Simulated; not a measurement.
**Run report: AlH3OF, molecular dynamics (part 1 of 5)**

The run: molecular dynamics of AlH3OF, multiplicity 2. Method and program: UKS B3LYP/def2-SVP.

It belongs to a series of runs on one base structure; here: dynamics from the highest image of the converged band. Figures and captions count atoms from 1; the log counts them from 0 in places.

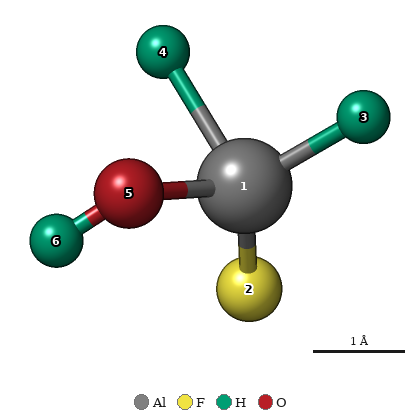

Fig. 1: The input geometry (ball-and-stick view, seen at a tilt; atoms are numbered from 1 in the order of the input). Sticks mark near contacts. Bond lengths as drawn: Al–F 1.67 Å, Al–H 1.59 to 1.82 Å, Al–O 1.73 Å and H–O 0.97 Å.

Results in brief:

| quantity | value |
| --- | --- |
| outcome | finished |
| mean temperature over the second half | 199 K |
| trajectory | 200 steps, 100 fs |
| ensemble | nve |
| temperature in the input | 100.0 K |
| time step | 0.5 fs |
| potential energy (last step) | −11405.3234 eV |
| mean-field energy (last step) | −11405.3234 eV |
| ⟨S²⟩ (last step) | 0.755 |
| largest force (length of the vector) (last step) | 1.589 eV/Å |
| hardware | 1 thread of Arm Neoverse V1, 24 GiB of memory available, shared host |
| wall time | 7.7 min |
| peak memory | 0.14 GiB |

So short a trajectory is not equilibrated.

Input file:
```yaml
crystal:
  periodic: [false, false, false]
  atoms:
    - { symbol: Al, position_ang: [0.234981, -0.346272, 0.943067] }
    - { symbol: F, position_ang: [0.053805, -2.006643, 0.973524] }
    - { symbol: H, position_ang: [1.202114, 0.322259, -0.12046] }
    - { symbol: H, position_ang: [-1.277455, 0.470952, 0.346738] }
    - { symbol: O, position_ang: [-0.120915, 0.55081, 2.376878] }
    - { symbol: H, position_ang: [-0.60693, 0.207795, 3.137356] }
magnetization:
  spin_polarized: true
  initial_magnetization: 1
basis:
  gaussian: { orbitals: def2-SVP }
hamiltonian:
  xc: b3lyp
md:
  timestep: 0.5
  n_steps: 200
  ensemble: nve
  temperature: 100.0
  initial_velocities: maxwell_boltzmann
  seed: 7982
```

Launch command:
```bash
dft run input.yaml --threads 1 --pin off --max-ram 2048MiB --backend cpu --events-out ev --progress --plain --runs-dir out
```

The program's output:
```
Engine: dft, aarch64-unknown-linux-gnu
Functional definition: B3LYP
  parameter a0 = 0.2
  parameter ax = 0.72
  parameter ac = 0.81
  exchange = (1 - a0 - ax)*slater_x + ax*b88_x + a0*exact_x
  correlation = (1 - ac)*vwn_rpa_c + ac*lyp_c
606 factors; integrals over basis functions are off by at most 3.5e-4 eV
mean field evaluation 1: about -11398.2515 eV, gradient 4.5e1 eV
mean field evaluation 2: about -11370.0065 eV, gradient 9.1e1 eV
mean field evaluation 4: about -11405.0127 eV, gradient 8.3e0 eV
mean field evaluation 8: about -11405.2355 eV, gradient 8.5e-2 eV
mean field evaluation 16: about -11405.2355 eV, gradient 2.9e-5 eV
mean field -11405.23553302 eV, -419.1346750924 hartree, gradient 2.9e-5 eV, S^2 0.756938; 0 other end points of the search recorded, 0 dependent functions left out
the calculation of the forces begins
reference -11405.23575648 eV, -419.1346833041 hartree; 17, 16 occupied and 44, 45 virtual orbitals, 606 factors
md step     0: t =     0.00 fs  T =   100.0 K  F+E_penalty+E_count = -11405.23553302 eV  E_kin = 0.051704 eV  conserved = -11405.18382903 eV  (28 SCF iters)
these checks for a lower state are left out or cut short: starts, cluster_reference, orbital_swaps, neighbouring_geometries, increment
606 factors; integrals over basis functions are off by at most 3.5e-4 eV
mean field -11405.23309731 eV, -419.1345855814 hartree, gradient 7.7e-5 eV, S^2 0.756978; 0 other end points of the search recorded, 0 dependent functions left out
the calculation of the forces begins
reference -11405.23332120 eV, -419.1345938093 hartree; 17, 16 occupied and 44, 45 virtual orbitals, 606 factors
md step     1: t =     0.50 fs  T =    95.5 K  F+E_penalty+E_count = -11405.23309731 eV  E_kin = 0.049360 eV  conserved = -11405.18373715 eV  (29 SCF iters)
[... from here on the SCF iterations and repeated set-up lines of each step are left out, up to the last step ...]
md step     2: t =     1.00 fs  T =    83.9 K  F+E_penalty+E_count = -11405.22694702 eV  E_kin = 0.043390 eV  conserved = -11405.18355670 eV  (28 SCF iters)
md step     3: t =     1.50 fs  T =    70.5 K  F+E_penalty+E_count = -11405.21983397 eV  E_kin = 0.036459 eV  conserved = -11405.18337458 eV  (27 SCF iters)
md step     4: t =     2.00 fs  T =    60.6 K  F+E_penalty+E_count = -11405.21458658 eV  E_kin = 0.031325 eV  conserved = -11405.18326200 eV  (27 SCF iters)
md step     5: t =     2.50 fs  T =    57.5 K  F+E_penalty+E_count = -11405.21296792 eV  E_kin = 0.029711 eV  conserved = -11405.18325724 eV  (26 SCF iters)
md step     6: t =     3.00 fs  T =    61.3 K  F+E_penalty+E_count = -11405.21505042 eV  E_kin = 0.031689 eV  conserved = -11405.18336100 eV  (27 SCF iters)
md step     7: t =     3.50 fs  T =    69.0 K  F+E_penalty+E_count = -11405.21920648 eV  E_kin = 0.035671 eV  conserved = -11405.18353587 eV  (28 SCF iters)
md step     8: t =     4.00 fs  T =    75.5 K  F+E_penalty+E_count = -11405.22272388 eV  E_kin = 0.039014 eV  conserved = -11405.18370997 eV  (27 SCF iters)
md step     9: t =     4.50 fs  T =    75.7 K  F+E_penalty+E_count = -11405.22295891 eV  E_kin = 0.039164 eV  conserved = -11405.18379462 eV  (28 SCF iters)
md step    10: t =     5.00 fs  T =    67.7 K  F+E_penalty+E_count = -11405.21871114 eV  E_kin = 0.034986 eV  conserved = -11405.18372536 eV  (29 SCF iters)
md step    11: t =     5.50 fs  T =    53.5 K  F+E_penalty+E_count = -11405.21116435 eV  E_kin = 0.027648 eV  conserved = -11405.18351616 eV  (28 SCF iters)
md step    12: t =     6.00 fs  T =    39.3 K  F+E_penalty+E_count = -11405.20359961 eV  E_kin = 0.020319 eV  conserved = -11405.18328086 eV  (27 SCF iters)
md step    13: t =     6.50 fs  T =    31.8 K  F+E_penalty+E_count = -11405.19962742 eV  E_kin = 0.016454 eV  conserved = -11405.18317364 eV  (27 SCF iters)
md step    14: t =     7.00 fs  T =    34.1 K  F+E_penalty+E_count = -11405.20087684 eV  E_kin = 0.017606 eV  conserved = -11405.18327123 eV  (26 SCF iters)
md step    15: t =     7.50 fs  T =    43.2 K  F+E_penalty+E_count = -11405.20586202 eV  E_kin = 0.022356 eV  conserved = -11405.18350644 eV  (27 SCF iters)
md step    16: t =     8.00 fs  T =    52.7 K  F+E_penalty+E_count = -11405.21097670 eV  E_kin = 0.027251 eV  conserved = -11405.18372533 eV  (27 SCF iters)
md step    17: t =     8.50 fs  T =    56.1 K  F+E_penalty+E_count = -11405.21279890 eV  E_kin = 0.028993 eV  conserved = -11405.18380590 eV  (28 SCF iters)
md step    18: t =     9.00 fs  T =    50.8 K  F+E_penalty+E_count = -11405.20997576 eV  E_kin = 0.026250 eV  conserved = -11405.18372577 eV  (28 SCF iters)
md step    19: t =     9.50 fs  T =    38.9 K  F+E_penalty+E_count = -11405.20363809 eV  E_kin = 0.020092 eV  conserved = -11405.18354616 eV  (26 SCF iters)
md step    20: t =    10.00 fs  T =    25.4 K  F+E_penalty+E_count = -11405.19651234 eV  E_kin = 0.013155 eV  conserved = -11405.18335782 eV  (29 SCF iters)
md step    21: t =    10.50 fs  T =    16.0 K  F+E_penalty+E_count = -11405.19151664 eV  E_kin = 0.008279 eV  conserved = -11405.18323746 eV  (24 SCF iters)
md step    22: t =    11.00 fs  T =    14.1 K  F+E_penalty+E_count = -11405.19053365 eV  E_kin = 0.007306 eV  conserved = -11405.18322778 eV  (22 SCF iters)
md step    23: t =    11.50 fs  T =    20.1 K  F+E_penalty+E_count = -11405.19371625 eV  E_kin = 0.010385 eV  conserved = -11405.18333146 eV  (25 SCF iters)
md step    24: t =    12.00 fs  T =    30.8 K  F+E_penalty+E_count = -11405.19944279 eV  E_kin = 0.015932 eV  conserved = -11405.18351124 eV  (25 SCF iters)
md step    25: t =    12.50 fs  T =    41.1 K  F+E_penalty+E_count = -11405.20492993 eV  E_kin = 0.021236 eV  conserved = -11405.18369357 eV  (26 SCF iters)
md step    26: t =    13.00 fs  T =    45.7 K  F+E_penalty+E_count = -11405.20741284 eV  E_kin = 0.023626 eV  conserved = -11405.18378678 eV  (29 SCF iters)
md step    27: t =    13.50 fs  T =    42.2 K  F+E_penalty+E_count = -11405.20556796 eV  E_kin = 0.021845 eV  conserved = -11405.18372320 eV  (28 SCF iters)
md step    28: t =    14.00 fs  T =    32.9 K  F+E_penalty+E_count = -11405.20050276 eV  E_kin = 0.016987 eV  conserved = -11405.18351526 eV  (27 SCF iters)
md step    29: t =    14.50 fs  T =    23.6 K  F+E_penalty+E_count = -11405.19548841 eV  E_kin = 0.012210 eV  conserved = -11405.18327865 eV  (26 SCF iters)
md step    30: t =    15.00 fs  T =    21.3 K  F+E_penalty+E_count = -11405.19416103 eV  E_kin = 0.010989 eV  conserved = -11405.18317154 eV  (25 SCF iters)
md step    31: t =    15.50 fs  T =    28.8 K  F+E_penalty+E_count = -11405.19814906 eV  E_kin = 0.014876 eV  conserved = -11405.18327327 eV  (26 SCF iters)
md step    32: t =    16.00 fs  T =    43.3 K  F+E_penalty+E_count = -11405.20590086 eV  E_kin = 0.022386 eV  conserved = -11405.18351519 eV  (26 SCF iters)
md step    33: t =    16.50 fs  T =    57.9 K  F+E_penalty+E_count = -11405.21369781 eV  E_kin = 0.029958 eV  conserved = -11405.18374014 eV  (26 SCF iters)
md step    34: t =    17.00 fs  T =    66.1 K  F+E_penalty+E_count = -11405.21800892 eV  E_kin = 0.034185 eV  conserved = -11405.18382417 eV  (29 SCF iters)
md step    35: t =    17.50 fs  T =    65.1 K  F+E_penalty+E_count = -11405.21740924 eV  E_kin = 0.033664 eV  conserved = -11405.18374543 eV  (29 SCF iters)
md step    36: t =    18.00 fs  T =    56.9 K  F+E_penalty+E_count = -11405.21299162 eV  E_kin = 0.029425 eV  conserved = -11405.18356667 eV  (27 SCF iters)
md step    37: t =    18.50 fs  T =    46.6 K  F+E_penalty+E_count = -11405.20745719 eV  E_kin = 0.024077 eV  conserved = -11405.18337991 eV  (27 SCF iters)
md step    38: t =    19.00 fs  T =    39.5 K  F+E_penalty+E_count = -11405.20369371 eV  E_kin = 0.020432 eV  conserved = -11405.18326194 eV  (27 SCF iters)
md step    39: t =    19.50 fs  T =    39.2 K  F+E_penalty+E_count = -11405.20354683 eV  E_kin = 0.020292 eV  conserved = -11405.18325440 eV  (26 SCF iters)
md step    40: t =    20.00 fs  T =    46.0 K  F+E_penalty+E_count = -11405.20713805 eV  E_kin = 0.023779 eV  conserved = -11405.18335901 eV  (25 SCF iters)
md step    41: t =    20.50 fs  T =    56.7 K  F+E_penalty+E_count = -11405.21283515 eV  E_kin = 0.029297 eV  conserved = -11405.18353777 eV  (26 SCF iters)
md step    42: t =    21.00 fs  T =    66.1 K  F+E_penalty+E_count = -11405.21787384 eV  E_kin = 0.034156 eV  conserved = -11405.18371747 eV  (28 SCF iters)
md step    43: t =    21.50 fs  T =    69.1 K  F+E_penalty+E_count = -11405.21953101 eV  E_kin = 0.035723 eV  conserved = -11405.18380785 eV  (29 SCF iters)
md step    44: t =    22.00 fs  T =    63.4 K  F+E_penalty+E_count = -11405.21652547 eV  E_kin = 0.032783 eV  conserved = -11405.18374278 eV  (30 SCF iters)
md step    45: t =    22.50 fs  T =    51.2 K  F+E_penalty+E_count = -11405.20998635 eV  E_kin = 0.026452 eV  conserved = -11405.18353451 eV  (27 SCF iters)
md step    46: t =    23.00 fs  T =    38.5 K  F+E_penalty+E_count = -11405.20319102 eV  E_kin = 0.019895 eV  conserved = -11405.18329599 eV  (27 SCF iters)
md step    47: t =    23.50 fs  T =    32.2 K  F+E_penalty+E_count = -11405.19980913 eV  E_kin = 0.016627 eV  conserved = -11405.18318205 eV  (26 SCF iters)
md step    48: t =    24.00 fs  T =    35.4 K  F+E_penalty+E_count = -11405.20157837 eV  E_kin = 0.018306 eV  conserved = -11405.18327209 eV  (26 SCF iters)
md step    49: t =    24.50 fs  T =    45.7 K  F+E_penalty+E_count = -11405.20713008 eV  E_kin = 0.023628 eV  conserved = -11405.18350231 eV  (27 SCF iters)
md step    50: t =    25.00 fs  T =    56.5 K  F+E_penalty+E_count = -11405.21293396 eV  E_kin = 0.029214 eV  conserved = -11405.18372034 eV  (27 SCF iters)
md step    51: t =    25.50 fs  T =    61.4 K  F+E_penalty+E_count = -11405.21557489 eV  E_kin = 0.031771 eV  conserved = -11405.18380412 eV  (29 SCF iters)
md step    52: t =    26.00 fs  T =    57.9 K  F+E_penalty+E_count = -11405.21364207 eV  E_kin = 0.029913 eV  conserved = -11405.18372934 eV  (29 SCF iters)
md step    53: t =    26.50 fs  T =    47.6 K  F+E_penalty+E_count = -11405.20817506 eV  E_kin = 0.024620 eV  conserved = -11405.18355470 eV  (27 SCF iters)
md step    54: t =    27.00 fs  T =    35.7 K  F+E_penalty+E_count = -11405.20181632 eV  E_kin = 0.018448 eV  conserved = -11405.18336882 eV  (26 SCF iters)
md step    55: t =    27.50 fs  T =    27.5 K  F+E_penalty+E_count = -11405.19744289 eV  E_kin = 0.014196 eV  conserved = -11405.18324697 eV  (25 SCF iters)
md step    56: t =    28.00 fs  T =    26.6 K  F+E_penalty+E_count = -11405.19696247 eV  E_kin = 0.013731 eV  conserved = -11405.18323129 eV  (25 SCF iters)
md step    57: t =    28.50 fs  T =    33.5 K  F+E_penalty+E_count = -11405.20062264 eV  E_kin = 0.017297 eV  conserved = -11405.18332604 eV  (26 SCF iters)
md step    58: t =    29.00 fs  T =    45.3 K  F+E_penalty+E_count = -11405.20693889 eV  E_kin = 0.023441 eV  conserved = -11405.18349770 eV  (26 SCF iters)
md step    59: t =    29.50 fs  T =    57.2 K  F+E_penalty+E_count = -11405.21324330 eV  E_kin = 0.029565 eV  conserved = -11405.18367861 eV  (28 SCF iters)
md step    60: t =    30.00 fs  T =    63.8 K  F+E_penalty+E_count = -11405.21677215 eV  E_kin = 0.032990 eV  conserved = -11405.18378239 eV  (30 SCF iters)
md step    61: t =    30.50 fs  T =    62.4 K  F+E_penalty+E_count = -11405.21601315 eV  E_kin = 0.032273 eV  conserved = -11405.18374058 eV  (30 SCF iters)
md step    62: t =    31.00 fs  T =    54.5 K  F+E_penalty+E_count = -11405.21171814 eV  E_kin = 0.028164 eV  conserved = -11405.18355437 eV  (28 SCF iters)
md step    63: t =    31.50 fs  T =    45.4 K  F+E_penalty+E_count = -11405.20681357 eV  E_kin = 0.023491 eV  conserved = -11405.18332258 eV  (28 SCF iters)
md step    64: t =    32.00 fs  T =    41.9 K  F+E_penalty+E_count = -11405.20485884 eV  E_kin = 0.021664 eV  conserved = -11405.18319467 eV  (26 SCF iters)
md step    65: t =    32.50 fs  T =    47.5 K  F+E_penalty+E_count = -11405.20779585 eV  E_kin = 0.024534 eV  conserved = -11405.18326177 eV  (29 SCF iters)
md step    66: t =    33.00 fs  T =    60.2 K  F+E_penalty+E_count = -11405.21459904 eV  E_kin = 0.031119 eV  conserved = -11405.18347977 eV  (27 SCF iters)
md step    67: t =    33.50 fs  T =    73.9 K  F+E_penalty+E_count = -11405.22192668 eV  E_kin = 0.038220 eV  conserved = -11405.18370704 eV  (27 SCF iters)
md step    68: t =    34.00 fs  T =    82.0 K  F+E_penalty+E_count = -11405.22623575 eV  E_kin = 0.042420 eV  conserved = -11405.18381535 eV  (29 SCF iters)
md step    69: t =    34.50 fs  T =    81.2 K  F+E_penalty+E_count = -11405.22574969 eV  E_kin = 0.041983 eV  conserved = -11405.18376621 eV  (29 SCF iters)
md step    70: t =    35.00 fs  T =    72.5 K  F+E_penalty+E_count = -11405.22111350 eV  E_kin = 0.037507 eV  conserved = -11405.18360683 eV  (29 SCF iters)
md step    71: t =    35.50 fs  T =    60.5 K  F+E_penalty+E_count = -11405.21472705 eV  E_kin = 0.031306 eV  conserved = -11405.18342136 eV  (27 SCF iters)
md step    72: t =    36.00 fs  T =    50.6 K  F+E_penalty+E_count = -11405.20945375 eV  E_kin = 0.026167 eV  conserved = -11405.18328664 eV  (27 SCF iters)
md step    73: t =    36.50 fs  T =    46.7 K  F+E_penalty+E_count = -11405.20739821 eV  E_kin = 0.024148 eV  conserved = -11405.18324972 eV  (27 SCF iters)
md step    74: t =    37.00 fs  T =    49.9 K  F+E_penalty+E_count = -11405.20913855 eV  E_kin = 0.025817 eV  conserved = -11405.18332160 eV  (28 SCF iters)
md step    75: t =    37.50 fs  T =    58.2 K  F+E_penalty+E_count = -11405.21354431 eV  E_kin = 0.030067 eV  conserved = -11405.18347683 eV  (27 SCF iters)
md step    76: t =    38.00 fs  T =    66.8 K  F+E_penalty+E_count = -11405.21819668 eV  E_kin = 0.034541 eV  conserved = -11405.18365547 eV  (28 SCF iters)
md step    77: t =    38.50 fs  T =    70.8 K  F+E_penalty+E_count = -11405.22035755 eV  E_kin = 0.036583 eV  conserved = -11405.18377473 eV  (30 SCF iters)
md step    78: t =    39.00 fs  T =    66.7 K  F+E_penalty+E_count = -11405.21826961 eV  E_kin = 0.034509 eV  conserved = -11405.18376027 eV  (29 SCF iters)
md step    79: t =    39.50 fs  T =    55.5 K  F+E_penalty+E_count = -11405.21227318 eV  E_kin = 0.028678 eV  conserved = -11405.18359549 eV  (28 SCF iters)
md step    80: t =    40.00 fs  T =    41.8 K  F+E_penalty+E_count = -11405.20499205 eV  E_kin = 0.021634 eV  conserved = -11405.18335813 eV  (27 SCF iters)
md step    81: t =    40.50 fs  T =    32.7 K  F+E_penalty+E_count = -11405.20009561 eV  E_kin = 0.016903 eV  conserved = -11405.18319284 eV  (28 SCF iters)
md step    82: t =    41.00 fs  T =    32.7 K  F+E_penalty+E_count = -11405.20010783 eV  E_kin = 0.016896 eV  conserved = -11405.18321155 eV  (27 SCF iters)
md step    83: t =    41.50 fs  T =    41.3 K  F+E_penalty+E_count = -11405.20474340 eV  E_kin = 0.021342 eV  conserved = -11405.18340155 eV  (27 SCF iters)
md step    84: t =    42.00 fs  T =    53.1 K  F+E_penalty+E_count = -11405.21109497 eV  E_kin = 0.027459 eV  conserved = -11405.18363627 eV  (27 SCF iters)
md step    85: t =    42.50 fs  T =    61.4 K  F+E_penalty+E_count = -11405.21551745 eV  E_kin = 0.031740 eV  conserved = -11405.18377711 eV  (27 SCF iters)
md step    86: t =    43.00 fs  T =    61.8 K  F+E_penalty+E_count = -11405.21573968 eV  E_kin = 0.031976 eV  conserved = -11405.18376338 eV  (28 SCF iters)
md step    87: t =    43.50 fs  T =    54.6 K  F+E_penalty+E_count = -11405.21185127 eV  E_kin = 0.028226 eV  conserved = -11405.18362539 eV  (26 SCF iters)
md step    88: t =    44.00 fs  T =    43.4 K  F+E_penalty+E_count = -11405.20590287 eV  E_kin = 0.022461 eV  conserved = -11405.18344208 eV  (27 SCF iters)
md step    89: t =    44.50 fs  T =    33.7 K  F+E_penalty+E_count = -11405.20070972 eV  E_kin = 0.017416 eV  conserved = -11405.18329367 eV  (25 SCF iters)
md step    90: t =    45.00 fs  T =    29.7 K  F+E_penalty+E_count = -11405.19858452 eV  E_kin = 0.015350 eV  conserved = -11405.18323461 eV  (26 SCF iters)
md step    91: t =    45.50 fs  T =    33.2 K  F+E_penalty+E_count = -11405.20045380 eV  E_kin = 0.017169 eV  conserved = -11405.18328450 eV  (26 SCF iters)
md step    92: t =    46.00 fs  T =    42.8 K  F+E_penalty+E_count = -11405.20553554 eV  E_kin = 0.022109 eV  conserved = -11405.18342655 eV  (27 SCF iters)
md step    93: t =    46.50 fs  T =    54.2 K  F+E_penalty+E_count = -11405.21161734 eV  E_kin = 0.028009 eV  conserved = -11405.18360851 eV  (28 SCF iters)
md step    94: t =    47.00 fs  T =    62.2 K  F+E_penalty+E_count = -11405.21590651 eV  E_kin = 0.032156 eV  conserved = -11405.18375082 eV  (28 SCF iters)
md step    95: t =    47.50 fs  T =    62.9 K  F+E_penalty+E_count = -11405.21628858 eV  E_kin = 0.032516 eV  conserved = -11405.18377266 eV  (30 SCF iters)
md step    96: t =    48.00 fs  T =    55.9 K  F+E_penalty+E_count = -11405.21255406 eV  E_kin = 0.028914 eV  conserved = -11405.18363959 eV  (27 SCF iters)
md step    97: t =    48.50 fs  T =    45.4 K  F+E_penalty+E_count = -11405.20686277 eV  E_kin = 0.023455 eV  conserved = -11405.18340771 eV  (28 SCF iters)
md step    98: t =    49.00 fs  T =    37.9 K  F+E_penalty+E_count = -11405.20282163 eV  E_kin = 0.019607 eV  conserved = -11405.18321508 eV  (26 SCF iters)
md step    99: t =    49.50 fs  T =    39.0 K  F+E_penalty+E_count = -11405.20337986 eV  E_kin = 0.020187 eV  conserved = -11405.18319249 eV  (26 SCF iters)
md step   100: t =    50.00 fs  T =    49.4 K  F+E_penalty+E_count = -11405.20887872 eV  E_kin = 0.025520 eV  conserved = -11405.18335845 eV  (27 SCF iters)
md step   101: t =    50.50 fs  T =    64.2 K  F+E_penalty+E_count = -11405.21678059 eV  E_kin = 0.033178 eV  conserved = -11405.18360248 eV  (27 SCF iters)
md step   102: t =    51.00 fs  T =    76.5 K  F+E_penalty+E_count = -11405.22331261 eV  E_kin = 0.039537 eV  conserved = -11405.18377586 eV  (26 SCF iters)
md step   103: t =    51.50 fs  T =    81.1 K  F+E_penalty+E_count = -11405.22571683 eV  E_kin = 0.041921 eV  conserved = -11405.18379553 eV  (30 SCF iters)
md step   104: t =    52.00 fs  T =    77.2 K  F+E_penalty+E_count = -11405.22356905 eV  E_kin = 0.039894 eV  conserved = -11405.18367525 eV  (30 SCF iters)
md step   105: t =    52.50 fs  T =    68.0 K  F+E_penalty+E_count = -11405.21863740 eV  E_kin = 0.035147 eV  conserved = -11405.18349007 eV  (27 SCF iters)
md step   106: t =    53.00 fs  T =    58.9 K  F+E_penalty+E_count = -11405.21375792 eV  E_kin = 0.030433 eV  conserved = -11405.18332534 eV  (28 SCF iters)
md step   107: t =    53.50 fs  T =    54.6 K  F+E_penalty+E_count = -11405.21149473 eV  E_kin = 0.028251 eV  conserved = -11405.18324393 eV  (29 SCF iters)
md step   108: t =    54.00 fs  T =    57.7 K  F+E_penalty+E_count = -11405.21312456 eV  E_kin = 0.029851 eV  conserved = -11405.18327364 eV  (27 SCF iters)
```
